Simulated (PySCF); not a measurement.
**One shape, several levels: doublet CH5N+**

Wanted: a comparison of 6 runs (UHF/STO-3G, UHF/3-21G, UB3LYP/6-31G*, U-wB97M-V/aug-cc-pVDZ, UB2PLYP/aug-cc-pVDZ, USCS-MP2/aug-cc-pVDZ) of doublet CH5N+. The job is set up through a Python script.

The results are computed with PySCF 2.14.0.

1 further run of the same task is left out (set aside as unsound or not needed).

**1. The structure to begin with**

CH5N+ has 7 atoms, charge +1, and is taken as a doublet. As SMILES of the parent species, `CN`. The coordinates come from a PBE0-D4/def2-TZVP relaxation. That shape belongs to the parent species and isn't relaxed for this state.

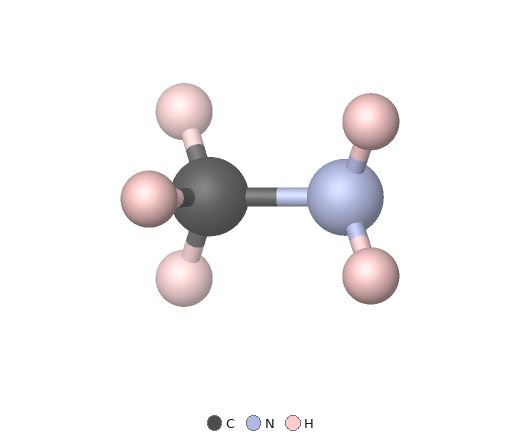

The structure, seen from a chosen angle (carbon dark grey, nitrogen light blue, hydrogen pink).

**2. A single-point energy at UHF/STO-3G (run 1)**

job.py reads:

```python
from pyscf import gto

mol = gto.M(
    atom='''
C     -0.895352    -0.261538    -0.531958
N      1.514804     0.738694     0.322198
H     -1.860246    -1.523875     0.807858
H     -0.618318    -1.305234    -2.291293
H     -2.174130     1.302588    -0.955257
H      2.736323    -0.681435     0.705813
H      1.296919     1.730611     1.942449
''',
    unit='bohr',
    charge=1,
    max_memory=1860,
    basis='sto-3g',
    spin=1,
    verbose=3,
)

mf = mol.UHF()
mf.conv_tol = 1e-10
mf.kernel()
if not mf.converged:
    mf = mf.newton().run(mf.mo_coeff, mf.mo_occ)

energy = mf.e_tot
print('E(%s) = %.9f' % ('HF', energy))
```

The run is started by

```bash
OMP_NUM_THREADS=1 python job.py
```

What it wrote:

```text
converged SCF energy = -93.7841789656713  <S^2> = 0.75919488  2S+1 = 2.0091738
E(HF) = -93.784178966
```

Wall time 0.62 s (1 thread of Arm Neoverse V2, shared host); peak memory 0.12 GiB.

**3. The energy at UHF/3-21G (run 2)**

input.py reads:

```python
from pyscf import gto, scf

molecule = gto.Mole()
molecule.atom = '''
C       -0.473800      -0.138400      -0.281500
N        0.801600       0.390900       0.170500
H       -0.984400      -0.806400       0.427500
H       -0.327200      -0.690700      -1.212500
H       -1.150500       0.689300      -0.505500
H        1.448000      -0.360600       0.373500
H        0.686300       0.915800       1.027900
'''
molecule.basis = '3-21g'
molecule.max_memory = 1860
molecule.charge = 1
molecule.verbose = 4
molecule.spin = 1
molecule.build()

mf = scf.UHF(molecule)
mf.conv_tol = 1e-10
mf.kernel()
if not mf.converged:
    mf = mf.newton().run(mf.mo_coeff, mf.mo_occ)

etot = mf.e_tot
print('E = %.10f Eh' % etot)
```

The run is started by

```bash
OMP_NUM_THREADS=1 python input.py
```

What it wrote:

```text
PySCF version 2.14.0

[... 95 lines left out ...]
converged SCF energy = -94.3854585084583  <S^2> = 0.76001162  2S+1 = 2.0099867
E = -94.3854585085 Eh
```

Wall time 0.52 s (1 thread of Arm Neoverse V2, shared host); peak memory 0.1 GiB.

Runs 3 to 5 aren't shown in full; the table further down has their settings and results.

**4. The energy at USCS-MP2/aug-cc-pVDZ (run 6)**

input.xyz reads:

```xyz
7

C     -0.473800    -0.138400    -0.281500
N      0.801600     0.390900     0.170500
H     -0.984400    -0.806400     0.427500
H     -0.327200    -0.690700    -1.212500
H     -1.150500     0.689300    -0.505500
H      1.448000    -0.360600     0.373500
H      0.686300     0.915800     1.027900
```

run.py reads:

```python
from pyscf import gto, scf, mp

mol = gto.M(
    atom='input.xyz',
    spin=1,
    charge=1,
    basis='aug-cc-pvdz',
    max_memory=1860,
    verbose=4,
)

hf = scf.UHF(mol)
hf.conv_tol = 1e-10
hf.kernel()
if not hf.converged:
    hf = hf.newton().run(hf.mo_coeff, hf.mo_occ)

pt = mp.MP2(hf, frozen=2).run()
etot = hf.e_tot + 1.2 * pt.e_corr_os + pt.e_corr_ss / 3
print('E = %.10f Eh' % etot)
```

The run is started by

```bash
OMP_NUM_THREADS=1 python run.py
```

What it wrote:

```text
PySCF version 2.14.0

[... 99 lines left out ...]
converged SCF energy = -94.9234807353624  <S^2> = 0.7614259  2S+1 = 2.0113934
[... 1 line left out ...]
******** <class 'pyscf.mp.ump2.UMP2'> ********
nocc = (np.int64(7), np.int64(6)), nmo = (89, 89)
frozen orbitals 2
E(UMP2) = -95.2161335857687  E_corr = -0.292652850406352
E(SCS-UMP2) = -95.2188521496835  E_corr = -0.29537141432117
E_corr(same-spin) = -0.0643984686535993
E_corr(oppo-spin) = -0.228254381752753
E = -95.2188521497 Eh
```

Wall time 2.6 s (1 thread of Arm Neoverse V2, shared host); peak memory 0.2 GiB.

**5. Overview of the runs**

| run | level | integration grid | nlc grid | energy (Eh) | HOMO energy (eV) | LUMO energy (eV) | ⟨S²⟩ | wall time |
| --- | --- | --- | --- | --- | --- | --- | --- | --- |
| 1 | UHF/STO-3G | – | – | -93.784179 | -21.07 | -4.64 | 0.759 | 0.62 s |
| 2 | UHF/3-21G | – | – | -94.385459 | -21.27 | -6.04 | 0.760 | 0.52 s |
| 3 | UB3LYP/6-31G* (spherical functions) | 5 | – | -95.505952 | -16.99 | -12.58 | 0.754 | 7.5 s |
| 4 | U-wB97M-V/aug-cc-pVDZ | 5 | 1 | -95.455567 | -19.44 | -9.98 | 0.754 | 87 s |
| 5 | UB2PLYP/aug-cc-pVDZ | 5 | – | -95.411189 | -18.78 | -10.22 | 0.757 | 22 s |
| 6 | USCS-MP2/aug-cc-pVDZ | – | – | -95.218852 | -21.22 | -6.51 | 0.761 | 2.6 s |

**6. Results**

| quantity | value |
| --- | --- |
| run 6: total energy | -95.21885 Eh |
| run 6: HOMO energy (Hartree–Fock orbitals) (highest over α and β) | -21.22 eV |
| run 6: LUMO energy (Hartree–Fock orbitals) (lowest over α and β) | -6.51 eV |
| run 6: correlation energy (2 core orbitals frozen) | -295.4 mEh |
| run 6: ⟨S²⟩ of the reference determinant | 0.761 |

Totals of different functionals can't be ranked against each other. In run 1 the basis is minimal, so the values are rough. All runs together took 2 min, the longest 87 s.
